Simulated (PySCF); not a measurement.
**C5H9BS2 (charge −1, doublet): density, localisation and related maps**

The calculation's input:

```
{"job": {"kind": "epr", "basis": "pcH-1"}, "charge": -1, "multiplicity": 2}
C      2.291641     0.462575     0.638004
C      1.766560    -0.327563    -0.279288
C      0.325452    -0.714987    -0.305165
C     -0.400494    -0.333873    -1.553084
C      0.037849     0.497702    -2.481967
S     -2.986683    -1.148188     1.537737
B     -2.766397     0.235832     2.599084
S     -1.144872     0.916911     2.587418
H      1.679753     0.877483     1.421679
H      3.340514     0.719251     0.650362
H      2.382191    -0.748930    -1.068766
H     -0.192324    -0.247911     0.540604
H      0.232239    -1.798058    -0.166571
H     -1.382806    -0.781815    -1.644451
H      0.999849     0.980354    -2.408252
H     -0.553659     0.745867    -3.349554
H     -3.635811     0.677380     3.272299
```

Launched as:

```sh
OMP_NUM_THREADS=1 python probes_run.py task.json out
```

Geometry: GFN2-xTB; at this geometry the atoms fall into two loosely joined parts.

Computed with PySCF, UKS B3LYP, pcH-1 on B C H S, non-relativistic, mean-field spin-orbit, GIAO.

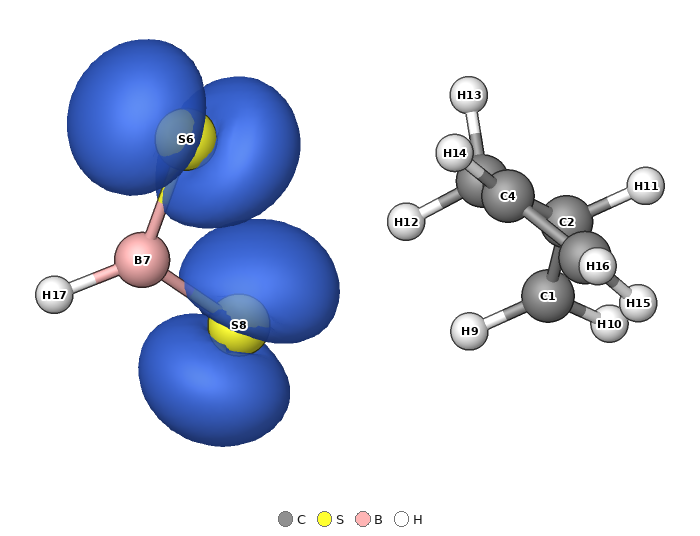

Figure 1. Isosurface of the spin density at +0.02 e/Å³ (blue), seen from one side.

Q: Where is the unpaired spin?

A: The unpaired spin (1 electron) lies mostly on S6 (about 0.5) and S8 (about 0.5), in electrons by Hirshfeld's partition.

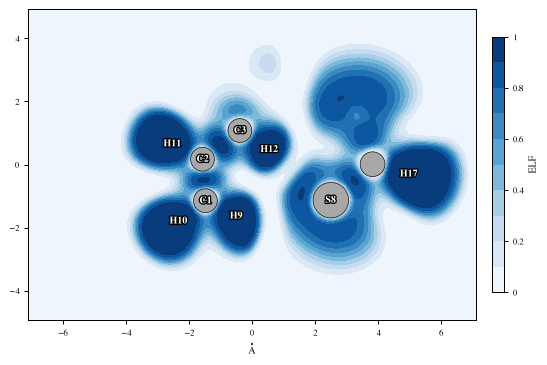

Figure 2. Electron localisation function on the plane of atoms C1, C2 and C3. Grey discs cover the atomic cores.

Q: Read the bonding off the picture.

A: The plane passes through C, S and H nuclei. C–C (1.32 Å): the ELF peaks at about 0.95 between the atoms: a short, multiple covalent bond. C–H (1.08 Å): the ELF climbs to about 1 towards the hydrogen, as it does in any bond to H: a covalent bond by its length. C–C (1.49 Å): the ELF peaks at about 0.95 between the atoms: a shared electron pair. The ELF also peaks beside S8, away from the bonds: non-bonding electrons, paired or unpaired.

The PySCF run behind this (17 atoms in its input) took 4 min of wall time on one thread of AMD EPYC, with a peak memory of 1.1 GiB. The host was shared, so the time is rough.
